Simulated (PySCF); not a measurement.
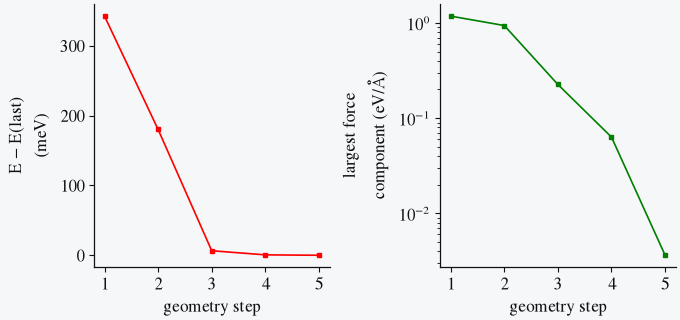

History of a geometry optimisation. The run: Sr2Se molecule, by RKS-based PBE0, Se def2-TZVP, Sr def2-TZVP with ECP28; non-relativistic Hamiltonian with scalar-relativistic core potentials; density fitting in PySCF. The start has point group D∞h, which is kept. A held symmetry can leave a saddle point.

The optimisation met its thresholds at geometry 5, counting the start as the first. The energy fell by about 340 meV from the first step to the last. The largest force component goes from about 1.2 eV/Å at the start to 4 × 10⁻³ eV/Å at the end.

Time and hardware: the PySCF run behind this (3 atoms in its input) took 6.2 s on 4 threads (processor not recorded).
